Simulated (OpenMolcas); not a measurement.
# C2H3BrO (acetyl bromide), step by step

Aim: a single-point energy (HF/ANO-S-MB), then the energy (CASSCF(4,4)/ANO-S-VDZP), then the energy (CASPT2(4,4)/ANO-S-VDZP) of C2H3BrO (acetyl bromide). 

Program for the calculation: OpenMolcas 26.06.

## 1. The molecule

C2H3BrO has 7 atoms, charge 0, and is taken as a singlet. As SMILES, `CC(=O)Br`. The coordinates come from a PBE0-D4/def2-TZVP relaxation.

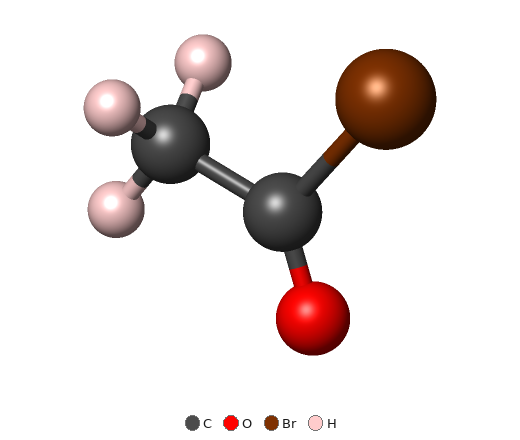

Viewed from a chosen angle; carbon dark grey, oxygen red, bromine brown, hydrogen pink.

## 2. A single-point energy at HF/ANO-S-MB (run 1)

File step1.input:

```
* C2H3BrO Hartree-Fock

&GATEWAY
 Coord
 7
 angstrom
 C        0.317220       0.588950       0.223620
 C       -0.346220      -0.731400       0.032370
 O       -0.609500      -1.539260       0.844740
 Br      -0.791980      -1.052340      -1.866800
 H        0.547050       0.728270       1.279450
 H       -0.343270       1.379670      -0.135480
 H        1.226720       0.626100      -0.377900
 Basis=ANO-S-MB
 Group=NoSym

&SEWARD

&SCF
 PrOrbitals=1 1
```

Command:

```bash
$ export MOLCAS_MEM=1860
$ pymolcas step1.input > step1.log
```

What it wrote:

```text
--- Start Module: gateway ---
[...]
--- Stop Module: gateway /rc=_RC_ALL_IS_WELL_ ---
--- Start Module: seward ---
[...]
      Basis functions           36
--- Stop Module: seward /rc=_RC_ALL_IS_WELL_ ---
[...]
--- Start Module: scf ---
[...]
       Convergence after  12 Iterations
[...]
::    Total SCF energy                              -2724.4415758615
[...]
      Total spin, S                                     0.0000000000
[...]
      Total electronic charge=   58.000000
      Total            charge=   -0.000000
[...]
      Dipole Moment (debye):
      Origin of the operator (angstrom)=   -0.5836   -0.8744   -1.0659
                   X=  1.0530E+00               Y=  2.2724E+00               Z= -2.4800E-01           Total=  2.5168E+00
      Quadrupole Moment (debye*angstrom):
[...]
--- Stop Module: scf /rc=_RC_ALL_IS_WELL_ ---
[...]
```

Run time: 2.6 s. Hardware: 1 thread of Arm Neoverse V2, shared host; peak memory 0.37 GiB.

## 3. A single-point energy at CASSCF(4,4)/ANO-S-VDZP (RICD fitting) (run 2)

File step2.inp:

```
&GATEWAY
 COORD
 7
 angstrom
 C        0.317220       0.588950       0.223620
 C       -0.346220      -0.731400       0.032370
 O       -0.609500      -1.539260       0.844740
 Br      -0.791980      -1.052340      -1.866800
 H        0.547050       0.728270       1.279450
 H       -0.343270       1.379670      -0.135480
 H        1.226720       0.626100      -0.377900
 BASIS
 ANO-S-MB
 GROUP
 NoSym

&SEWARD

&RASSCF
 FILEORB
 $CurrDir/step1.ScfOrb
 SPIN
 1
 NACTEL
 4 0 0
 INACTIVE
 27
 RAS2
 4
 ORBLISTING
 Nothing
>>> COPY $Project.RunFile RUNFIL1
>>> COPY $Project.RasOrb INPORB

&GATEWAY
 COORD
 7
 angstrom
 C        0.317220       0.588950       0.223620
 C       -0.346220      -0.731400       0.032370
 O       -0.609500      -1.539260       0.844740
 Br      -0.791980      -1.052340      -1.866800
 H        0.547050       0.728270       1.279450
 H       -0.343270       1.379670      -0.135480
 H        1.226720       0.626100      -0.377900
 BASIS
 ANO-S-VDZP
 GROUP
 NoSym
 RICD

&SEWARD
>>> COPY $Project.RunFile RUNFIL2

&EXPBAS

&RASSCF
 FILEORB
 $Project.ExpOrb
 SPIN
 1
 NACTEL
 4 0 0
 INACTIVE
 27
 RAS2
 4
 ORBLISTING
 Nothing
 ORBAPPEAR
 Compact
```

Command:

```bash
$ export MOLCAS_MEM=1860
$ pymolcas step2.inp > step2.log
```

What it wrote:

```text
--- Start Module: gateway ---
[...]
      Basis functions           36
[...]
      Number of active orbitals                  4
[...]
      Spin quantum number                      0.0
[...]
      Active orbitals                            4
[...]
      Number of CSFs                            20
[...]
      Number of root(s) required                 1
[...]
      Convergence after 18 iterations
[...]
      printout of CI-coefficients larger than  0.05 for root  1
      energy=   -2724.498025
      conf/sym  1111     Coeff  Weight
             1  2200  -0.96593 0.93303
             6  2020   0.20841 0.04343
            14  0202   0.14162 0.02006
      Natural orbitals and occupation numbers for root  1
      sym 1:   1.955313   1.908767   0.091474   0.044446
      ************************************************************************************************************************
      *                                                    Final results                                                     *
[...]
::    RASSCF root number  1 Total energy:  -2724.49802485
[...]
      Basis functions           84
[...]
      Convergence after 16 iterations
[...]
      Natural orbitals and occupation numbers for root  1
      sym 1:   1.967003   1.934176   0.065967   0.032854
      ************************************************************************************************************************
      *                                                    Final results                                                     *
[...]
::    RASSCF root number  1 Total energy:  -2724.88147681
[...]
      Dipole Moment (debye):
      Origin of the operator (angstrom)=   -0.5836   -0.8744   -1.0659
                   X=  1.2672E+00               Y=  2.5265E+00               Z=  3.5109E-01           Total=  2.8482E+00
      Quadrupole Moment (debye*angstrom):
[...]
```

It took 9 s on 1 thread of Arm Neoverse V2, shared host; peak memory 0.37 GiB.

## 4. A single-point energy at CASPT2(4,4)/ANO-S-VDZP (RICD fitting, ipea shift 0.25 Eh, pt2 variant SS) (run 3)

File step3.input:

```
* C2H3BrO CASPT2

&GATEWAY
  Coord
  7
  angstrom
  C        0.317220       0.588950       0.223620
  C       -0.346220      -0.731400       0.032370
  O       -0.609500      -1.539260       0.844740
  Br      -0.791980      -1.052340      -1.866800
  H        0.547050       0.728270       1.279450
  H       -0.343270       1.379670      -0.135480
  H        1.226720       0.626100      -0.377900
  Basis = ANO-S-VDZP
  Group = NoSym
  RICD

&SEWARD

&RASSCF
  FileOrb = $CurrDir/step2.RasOrb
  Spin = 1
  Nactel = 4 0 0
  Inactive = 27
  Ras2 = 4
  OrbListing = Nothing
  OrbAppear = Compact

&CASPT2
  Imaginary = 0.2
```

Command:

```bash
$ export MOLCAS_MEM=1860
$ pymolcas step3.input > step3.log
```

What it wrote:

```text
--- Start Module: gateway ---
[...]
--- Stop Module: gateway /rc=_RC_ALL_IS_WELL_ ---
[...]
      Basis functions           84
[...]
--- Start Module: rasscf ---
[...]
      Number of active orbitals                  4
[...]
      Spin quantum number                      0.0
[...]
      Active orbitals                            4
[...]
      Number of CSFs                            20
[...]
      Number of root(s) required                 1
[...]
      Convergence after  4 iterations
[...]
      printout of CI-coefficients larger than  0.05 for root  1
      energy=   -2724.881477
      conf/sym  1111     Coeff  Weight
             1  2200  -0.97526 0.95114
             6  2020   0.17660 0.03119
            14  0202   0.12134 0.01472
      Natural orbitals and occupation numbers for root  1
      sym 1:   1.967002   1.934174   0.065969   0.032855
      ************************************************************************************************************************
      *                                                    Final results                                                     *
[...]
::    RASSCF root number  1 Total energy:  -2724.88147681
[...]
      Total electronic charge=   58.000000
      Total            charge=   -0.000000
[...]
      Dipole Moment (debye):
      Origin of the operator (angstrom)=   -0.5836   -0.8744   -1.0659
                   X=  1.2672E+00               Y=  2.5264E+00               Z=  3.5109E-01           Total=  2.8481E+00
      Quadrupole Moment (debye*angstrom):
[...]
--- Stop Module: rasscf /rc=_RC_ALL_IS_WELL_ ---
[...]
--- Start Module: caspt2 ---
[...]
      E2 (Variational):          -0.5145152048
      Total energy:           -2725.3959920154
[...]
      Reference weight:           0.84830
[...]
::    CASPT2 Root  1     Total energy:  -2725.39599202
[...]
--- Stop Module: caspt2 /rc=_RC_ALL_IS_WELL_ ---
[...]
```

Run time: 5.1 s. Hardware: 1 thread of Arm Neoverse V2, shared host; peak memory 0.14 GiB.

## 5. Outcome

| quantity | value |
| --- | --- |
| run 1, HF/ANO-S-MB: total energy | -2724.44158 Eh |
| run 1, HF/ANO-S-MB: dipole moment | 2.52 D |
| run 1, HF/ANO-S-MB: HOMO energy | -12.41 eV |
| run 1, HF/ANO-S-MB: LUMO energy | 2.11 eV |
| run 1, HF/ANO-S-MB: HOMO–LUMO gap | 14.52 eV |
| run 2, CASSCF(4,4)/ANO-S-VDZP: total energy | -2724.88148 Eh |
| run 2, CASSCF(4,4)/ANO-S-VDZP: dipole moment (CASSCF density) | 2.85 D |
| run 3, CASPT2(4,4)/ANO-S-VDZP: total energy | -2725.39599 Eh |
| run 3, CASPT2(4,4)/ANO-S-VDZP: dipole moment (CASSCF density) | 2.85 D |
